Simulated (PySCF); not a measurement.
## Electronic structure of C₂H₆Cl₂S₂Si (Si(SMe)2Cl2) in real space

```yaml
atoms:
  - { symbol: Si, position_ang: [0.1009, -0.0343, 0.0727] }
  - { symbol: S, position_ang: [0.1337, 0.0399, 2.1802] }
  - { symbol: C, position_ang: [-1.6583, 0.1670, 2.4975] }
  - { symbol: H, position_ang: [-2.0639, 1.0952, 2.0732] }
  - { symbol: H, position_ang: [-1.7747, 0.1823, 3.5888] }
  - { symbol: H, position_ang: [-2.1902, -0.7023, 2.0874] }
  - { symbol: S, position_ang: [2.1083, -0.1250, -0.5659] }
  - { symbol: C, position_ang: [1.8318, -0.1535, -2.3691] }
  - { symbol: H, position_ang: [1.2434, -1.0341, -2.6593] }
  - { symbol: H, position_ang: [2.8265, -0.2114, -2.8297] }
  - { symbol: H, position_ang: [1.3301, 0.7660, -2.6992] }
  - { symbol: Cl, position_ang: [-0.8637, 1.6096, -0.7351] }
  - { symbol: Cl, position_ang: [-0.9931, -1.6515, -0.6193] }
```

Geometry: PBE0-D3(BJ)/def2-SVP.

The calculation used PBE0/pcSseg-1, SCF density, gas phase, non-relativistic in PySCF.

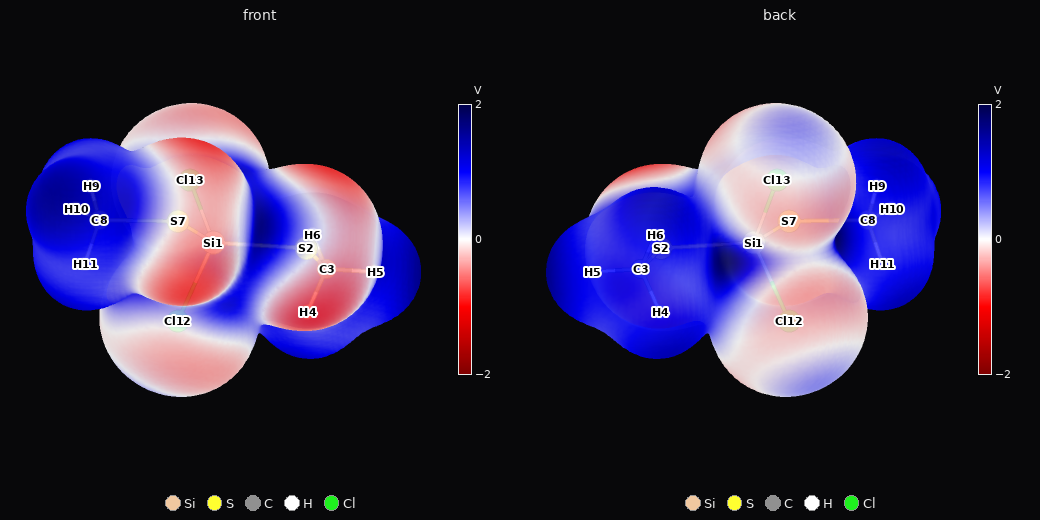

Figure 1. The electrostatic potential painted on the density surface at 0.004 e/bohr³, seen from the front and from behind; the colour scale runs from red (negative) to blue (positive).

**Which sites attract a positive test charge, and which a negative one?**

A positive charge is drawn to the negative regions and a negative charge to the positive ones. The most negative region (about −0.8 V, or −18 kcal/mol for a unit charge) lies over S2 and S7, the most positive (about +1.7 V, or +39 kcal/mol for a unit charge) over Si1. Cl12 shows a σ-hole: about +0.4 V, or +9 kcal/mol for a unit charge at the tip opposite its bond, against about −0.1 V on its flanks. Cl13 shows a σ-hole: about +0.4 V, or +9 kcal/mol for a unit charge at the tip opposite its bond, against about 0.0 V on its flanks.

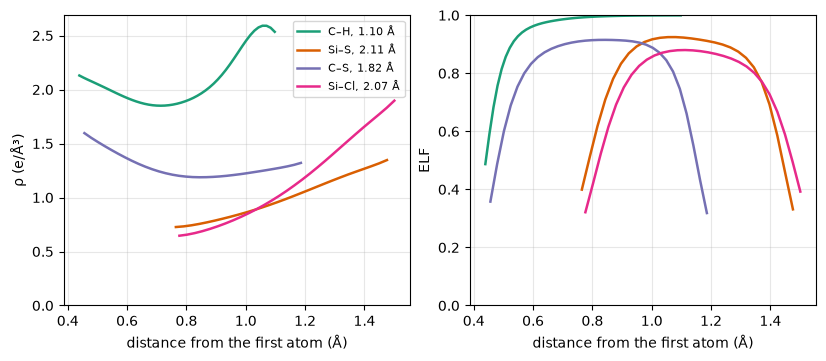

Figure 2. Electron density and electron localisation function along straight lines between neighbouring atoms. The curves leave out the atomic cores.

**Compare the contacts.**

C–H (1.10 Å): ρ at the midpoint is about 2 e/Å³; the ELF climbs to about 1 towards the hydrogen, as it does in any bond to H: a covalent bond by its length.
Si–S (2.11 Å): ρ at the midpoint is about 0.91 e/Å³; the ELF peaks at about 0.90 between the atoms (localised, covalent bonding).
C–S (1.82 Å): the density is about 1.2 e/Å³ at the midpoint; the ELF peaks at about 0.90 between the atoms; a shared electron pair.
Si–Cl (2.07 Å): the density is about 0.89 e/Å³ at the midpoint; the ELF peaks at about 0.90 between the atoms; a shared but strongly polarised pair.

Run time: the PBE0/pcSseg-1 NMR shielding run behind this (13 atoms in its input) took 33 s (wall time) on one thread of Arm Neoverse V1, with a peak memory of 1.1 GiB. The host was shared with other jobs.
